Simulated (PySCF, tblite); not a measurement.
# C5H8O2: a rotation path, then NMR shifts on frames

Aim: move C5H8O2 (`C/C=C\CC(=O)O`) away from its starting geometry and see how NMR shifts follow the geometry.

Computed with tblite 0.8.0 and PySCF 2.14.0, with density-fitted response routines of our own, on a single molecule in the gas phase. Atoms are numbered from 0 throughout.

### Step 1. Starting geometry

15 atoms, charge 0, multiplicity 1; geometry from: GFN2-xTB.

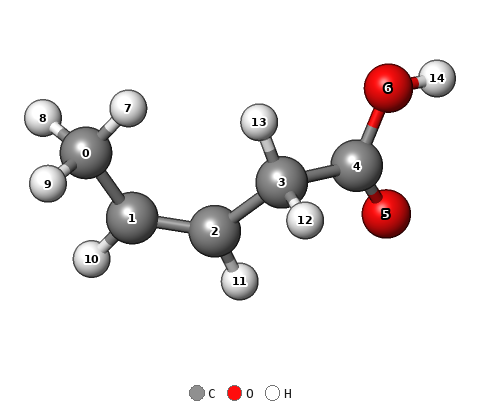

The starting geometry (carbon grey, oxygen red, hydrogen white), atoms numbered.

### Step 2. The rotation path with GFN2-xTB

Job settings and geometry (Å):

```
{"job": {"kind": "neb", "xc": "GFN2-xTB", "basis": "xTB", "atoms": [2, 3, 4, 6], "turn": 120}, "charge": 0, "multiplicity": 1}
C     -2.290843     0.319000    -0.069709
C     -1.314695    -0.414408    -0.929783
C     -0.052017    -0.700458    -0.656170
C      0.704706    -0.331794     0.585406
C      2.099732     0.137459     0.246833
O      2.818574    -0.325290    -0.595375
O      2.473362     1.161553     1.027782
H     -1.827778     0.742490     0.816147
H     -2.755673     1.122189    -0.640238
H     -3.083473    -0.359823     0.246007
H     -1.722413    -0.752696    -1.873882
H      0.541524    -1.250601    -1.373452
H      0.818083    -1.224205     1.211080
H      0.211201     0.439149     1.174195
H      3.375297     1.445424     0.809248
```

Method: GFN2-xTB climbing-image nudged elastic band, gas phase.

Started as:

```
$ OMP_NUM_THREADS=1 python probes_run.py task.json out
```

This one command runs all jobs of the session in turn.

What it wrote:

```text
image   E - E0 / eV
  0       0.0000
  1       0.0011
  2       0.0065
  3       0.0139
  4       0.0226
  5       0.0268
  6       0.0049
  7       0.0256
  8      -0.0266
```

The final band, with the dihedral C2–C3–C4–O6:

```
image  dihedral (°)  energy (eV)  energy (kcal/mol)
    0           141        0.000                0.0
    1           159        0.001                0.0
    2           177        0.006                0.1
    3           195        0.014                0.3
    4           214        0.023                0.5
    5           234        0.027                0.6
    6           285        0.005                0.1
    7           342        0.026                0.6
    8           278       -0.027               -0.6
```

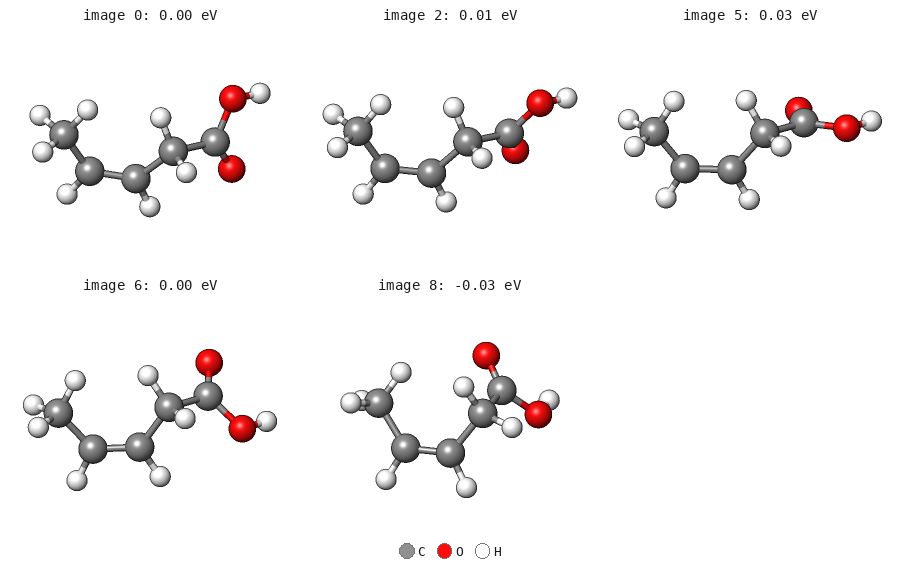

Images along the band.

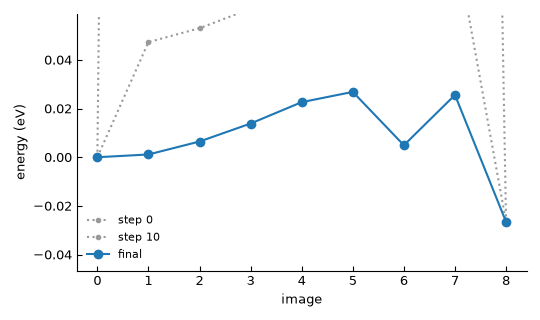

Energy along the band, early and final.

### Step 3. Shielding tensors: image 0, PBE0/pcSseg-1

Job settings and geometry (Å):

```
{"job": {"kind": "nmr", "xc": "PBE0", "basis": "pcSseg-1", "pop": false}, "charge": 0, "multiplicity": 1}
C     -2.290800     0.319000    -0.069700
C     -1.314700    -0.414400    -0.929800
C     -0.052000    -0.700500    -0.656200
C      0.704700    -0.331800     0.585400
C      2.099700     0.137500     0.246800
O      2.818600    -0.325300    -0.595400
O      2.473400     1.161600     1.027800
H     -1.827800     0.742500     0.816100
H     -2.755700     1.122200    -0.640200
H     -3.083500    -0.359800     0.246000
H     -1.722400    -0.752700    -1.873900
H      0.541500    -1.250600    -1.373500
H      0.818100    -1.224200     1.211100
H      0.211200     0.439100     1.174200
H      3.375300     1.445400     0.809200
```

With the program's defaults for keys left out, this is: GIAO PBE0/pcSseg-1 NMR shielding, non-relativistic, gas phase.

What it wrote:

```text
coarse grid: 12568 points
cycle   1  E = -345.1336399029  dE =  1.057e+00  |g| = 9.341e-01  |ddm| = 3.412e+00
cycle   2  E = -344.8315297990  dE =  3.021e-01  |g| = 1.594e+00  |ddm| = 1.735e+00
cycle   3  E = -345.2856335386  dE = -4.541e-01  |g| = 2.867e-01  |ddm| = 1.241e+00
cycle   4  E = -345.3006235217  dE = -1.499e-02  |g| = 7.304e-02  |ddm| = 2.220e-01
cycle   5  E = -345.3014144132  dE = -7.909e-04  |g| = 2.327e-02  |ddm| = 5.243e-02
cycle   6  E = -345.3015319736  dE = -1.176e-04  |g| = 5.121e-03  |ddm| = 2.038e-02
cycle   7  E = -345.3015366825  dE = -4.709e-06  |g| = 2.167e-03  |ddm| = 5.022e-03
final grid: 121432 points
cycle   8  E = -345.3637173691  dE = -2.423e-05  |g| = 1.240e-02  |ddm| = 2.503e-02
cycle   9  E = -345.3636696236  dE =  4.775e-05  |g| = 2.010e-02  |ddm| = 2.207e-02
cycle  10  E = -345.3637467339  dE = -7.711e-05  |g| = 2.705e-03  |ddm| = 1.433e-02
cycle  11  E = -345.3637481985  dE = -1.465e-06  |g| = 3.951e-04  |ddm| = 1.914e-03
cycle  12  E = -345.3637482211  dE = -2.258e-08  |g| = 1.567e-04  |ddm| = 3.189e-04
cycle  13  E = -345.3637482260  dE = -4.910e-09  |g| = 4.365e-05  |ddm| = 1.438e-04
cycle  14  E = -345.3637482264  dE = -4.106e-10  |g| = 1.517e-05  |ddm| = 4.403e-05
converged SCF energy = -345.3637482264

GIAO shielding tensors (ppm)
atom      isotropic    diamagn.    paramagn.     s11        s22        s33       span
  0 C      170.558     248.375     -77.817    153.706    174.091    183.876     30.170
  1 C       53.266     255.263    -201.997    -58.283     58.209    159.873    218.156
  2 C       56.343     256.893    -200.550    -51.734     70.524    150.238    201.972
  3 C      152.737     249.215     -96.479    137.599    148.889    171.722     34.123
  4 C       10.332     249.824    -239.492    -96.203     52.801     74.399    170.602
  5 O      -93.191     402.216    -495.406   -338.230   -226.877    285.535    623.765
  6 O      120.007     389.977    -269.970    -25.887    132.990    252.918    278.806
  7 H       29.744      31.552      -1.808     25.033     30.800     33.399      8.366
  8 H       30.004      28.649       1.356     26.239     27.452     36.322     10.083
  9 H       30.012      28.157       1.855     26.102     27.382     36.554     10.453
 10 H       25.801      31.271      -5.470     23.146     25.695     28.563      5.417
 11 H       25.582      32.701      -7.119     22.707     24.946     29.094      6.387
 12 H       28.759      29.165      -0.406     25.142     27.351     33.784      8.642
 13 H       28.246      32.279      -4.033     23.367     30.118     31.253      7.886
 14 H       25.676      28.606      -2.930     20.054     22.806     34.168     14.114
```

Wall time 60 s (1 thread, shared host).

The references, computed at this level on geometries of the same kind, shield at (ppm): 1H TMS 31.72, 13C TMS 186.9, 17O H2O 336.1. Their shielding less the atom's gives the shift. The references are single molecules in the gas phase, so shifts against H2O, NH3, PH3, H3PO4 or CFCl3 are not on the usual liquid scales and can be off by tens of ppm. Each atom is listed at this fixed geometry, with no averaging over motion; a spectrum would average atoms that exchange fast.

```
atoms                             environment  σ (ppm)  δ (ppm)
   C4                  carboxylic acid carbon     10.3    176.6
   C1                               alkene CH     53.3    133.7
   C2                               alkene CH     56.3    130.6
   C3                 sp3 CH2 α to a carbonyl    152.7     34.2
   C0                   allylic methyl carbon    170.6     16.4
  H11                hydrogen on an alkene CH    25.58     6.13
  H14     hydrogen on an acid hydroxyl oxygen    25.68     6.04
  H10                hydrogen on an alkene CH    25.80     5.92
  H13  hydrogen on an sp3 CH2 α to a carbonyl    28.25     3.47
  H12  hydrogen on an sp3 CH2 α to a carbonyl    28.76     2.96
   H7    hydrogen on an allylic methyl carbon    29.74     1.97
   H8    hydrogen on an allylic methyl carbon    30.00     1.71
   H9    hydrogen on an allylic methyl carbon    30.01     1.70
   O5                         carbonyl oxygen    -93.2    429.3
   O6                    acid hydroxyl oxygen    120.0    216.1
```

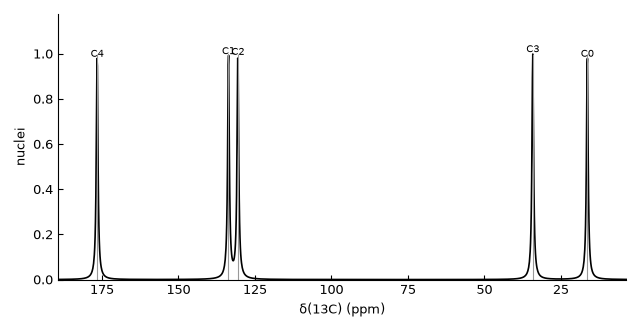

13C lines at the computed shifts, without couplings. Lines are broadened to a width of 0.64 ppm (Lorentzian).

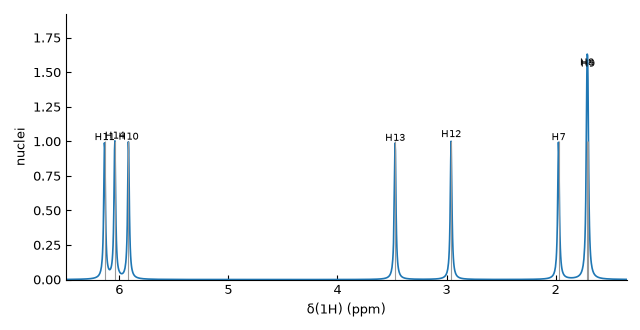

1H lines at the computed shifts, without couplings. Lines are broadened to a width of 0.02 ppm (Lorentzian).

Orbitals, density, ELF and potential are computed afterwards from the orbital file.

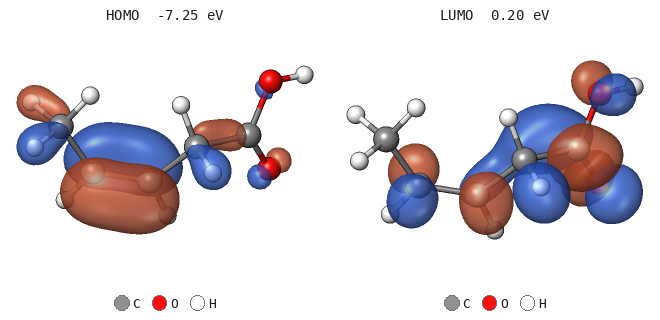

Frontier orbitals at PBE0/pcSseg-1; each surface holds 70 % of the orbital's density, blue and red mark the sign.

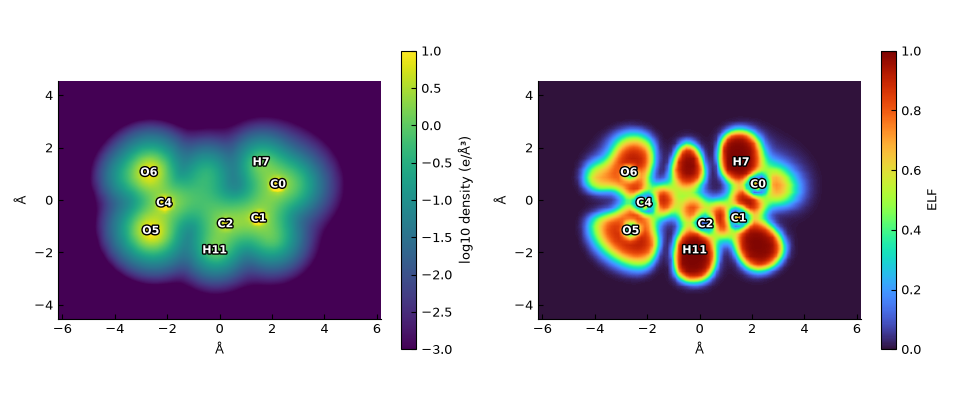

Density (left) and ELF (right) in a plane through or near 8 of the atoms.

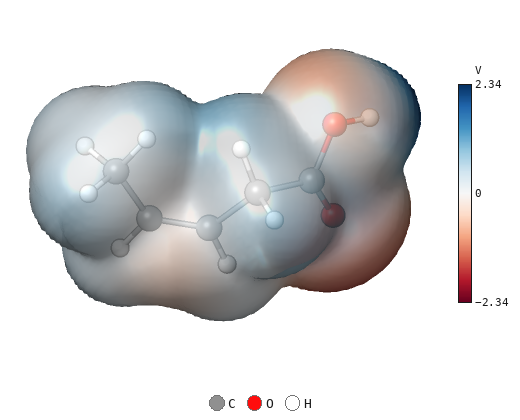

The potential that a unit positive charge feels on the 0.002 e/bohr³ surface, from -1.62 V near O5 to 2.34 V near H14.

### Step 4. Shielding tensors: image 2, PBE0/pcSseg-1

Job settings and geometry (Å):

```
{"job": {"kind": "nmr", "xc": "PBE0", "basis": "pcSseg-1", "pop": false}, "charge": 0, "multiplicity": 1}
C     -2.330000     0.276300    -0.104400
C     -1.337400    -0.499600    -0.906100
C     -0.059400    -0.705300    -0.630400
C      0.696000    -0.193700     0.556700
C      2.086600     0.263200     0.187700
O      2.604200     0.187700    -0.891700
O      2.719500     0.784100     1.252100
H     -1.880600     0.769000     0.752300
H     -2.802700     1.029400    -0.734000
H     -3.114600    -0.390000     0.254300
H     -1.745500    -0.941200    -1.806100
H      0.542800    -1.292000    -1.310100
H      0.812000    -0.986800     1.303500
H      0.191200     0.638300     1.048500
H      3.613500     1.068800     1.005800
```

Level: GIAO PBE0/pcSseg-1 NMR shielding, non-relativistic, gas phase.

What it wrote:

```text
coarse grid: 12568 points
cycle   1  E = -345.1322416578  dE =  1.059e+00  |g| = 9.367e-01  |ddm| = 3.422e+00
cycle   2  E = -344.8242266253  dE =  3.080e-01  |g| = 1.604e+00  |ddm| = 1.840e+00
cycle   3  E = -345.2854519819  dE = -4.612e-01  |g| = 2.890e-01  |ddm| = 1.329e+00
cycle   4  E = -345.3006236882  dE = -1.517e-02  |g| = 7.268e-02  |ddm| = 2.283e-01
cycle   5  E = -345.3014033684  dE = -7.797e-04  |g| = 2.307e-02  |ddm| = 5.182e-02
cycle   6  E = -345.3015193764  dE = -1.160e-04  |g| = 5.027e-03  |ddm| = 2.012e-02
cycle   7  E = -345.3015239698  dE = -4.593e-06  |g| = 2.065e-03  |ddm| = 4.953e-03
final grid: 121432 points
cycle   8  E = -345.3641834130  dE = -2.324e-05  |g| = 1.252e-02  |ddm| = 2.567e-02
cycle   9  E = -345.3641348758  dE =  4.854e-05  |g| = 2.033e-02  |ddm| = 2.313e-02
cycle  10  E = -345.3642133130  dE = -7.844e-05  |g| = 2.757e-03  |ddm| = 1.493e-02
cycle  11  E = -345.3642148316  dE = -1.519e-06  |g| = 3.969e-04  |ddm| = 2.019e-03
cycle  12  E = -345.3642148546  dE = -2.300e-08  |g| = 1.559e-04  |ddm| = 3.214e-04
cycle  13  E = -345.3642148595  dE = -4.838e-09  |g| = 4.326e-05  |ddm| = 1.420e-04
cycle  14  E = -345.3642148599  dE = -4.009e-10  |g| = 1.510e-05  |ddm| = 4.377e-05
converged SCF energy = -345.3642148599

GIAO shielding tensors (ppm)
atom      isotropic    diamagn.    paramagn.     s11        s22        s33       span
  0 C      170.582     248.491     -77.909    153.943    173.887    183.916     29.973
  1 C       52.881     255.361    -202.480    -59.535     58.078    160.101    219.636
  2 C       57.175     256.995    -199.820    -53.097     69.131    155.492    208.590
  3 C      154.553     250.199     -95.646    137.080    150.593    175.988     38.908
  4 C       10.159     250.152    -239.993    -95.101     51.766     73.812    168.913
  5 O     -103.427     402.413    -505.839   -366.892   -225.261    281.873    648.765
  6 O      126.642     389.358    -262.716    -25.317    144.083    261.160    286.477
  7 H       29.807      31.623      -1.816     25.091     30.934     33.396      8.305
  8 H       30.004      28.625       1.380     26.164     27.479     36.370     10.206
  9 H       30.027      28.181       1.847     26.207     27.325     36.549     10.342
 10 H       25.790      31.262      -5.472     23.177     25.626     28.567      5.390
 11 H       25.646      32.683      -7.037     23.149     24.892     28.896      5.748
 12 H       28.719      29.718      -0.999     24.272     28.296     33.590      9.318
 13 H       28.287      32.022      -3.736     23.225     30.053     31.582      8.356
 14 H       25.634      28.471      -2.837     19.857     22.815     34.230     14.373
```

Run time: 44 s. Hardware: 1 thread, shared host.

Key values: δ C4 176.8, C1 134.0, C2 129.7, C3 32.4, H14 6.08, H11 6.07 ppm.

(Part 1 of 2 ends here.)
